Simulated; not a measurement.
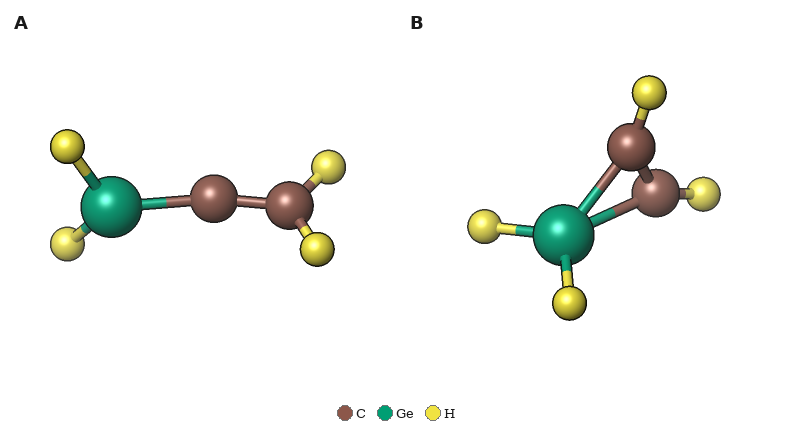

2 stationary structures of one formula. Geometries: PBE0-D4/def2-TZVP. Electronic energies: RHF-CCSD(T) (frozen core)/def2-TZVPP, without zero-point energy. No frequency run is at hand to confirm each as a minimum. Each is one conformer, not always the lowest.

**Which is lowest in energy, and by how much?**

B is lowest (C2v); A lies 5.5 kcal/mol above it (Cs).

Give E(B) − E(A) in kcal/mol at these levels too: RHF-CCSD(T) (frozen core)/def2-TZVPP; B3LYP-D4/def2-TZVPP; ωB97M-V/def2-TZVPP; PBE0-D4/def2-TZVPP; r2SCAN-D4/def2-TZVPP; PBE0-D4/def2-TZVP; PBE-D4/def2-TZVPP.

```
                               level  E(B) − E(A) (kcal/mol)
RHF-CCSD(T) (frozen core)/def2-TZVPP                    −5.5
                 B3LYP-D4/def2-TZVPP                    −3.1
                  ωB97M-V/def2-TZVPP                    −8.4
                  PBE0-D4/def2-TZVPP                    −7.7
                r2SCAN-D4/def2-TZVPP                    −5.4
                   PBE0-D4/def2-TZVP                    −7.7
                   PBE-D4/def2-TZVPP                    −4.3
```

Time and hardware: 14 timed runs behind this (inputs of 7 atoms) took 1.6 to 37 s of wall time each (median 3.5 s), on 2 threads of Arm Neoverse V1. Among them: PBE-D4/def2-TZVPP (2 runs), 1.6 s each; CCSD(T)/def2-TZVPP (2 runs), 8.5 to 37 s each. The times give a sense of scale, and aren't a controlled comparison. The hosts were shared, and the program was a development build.
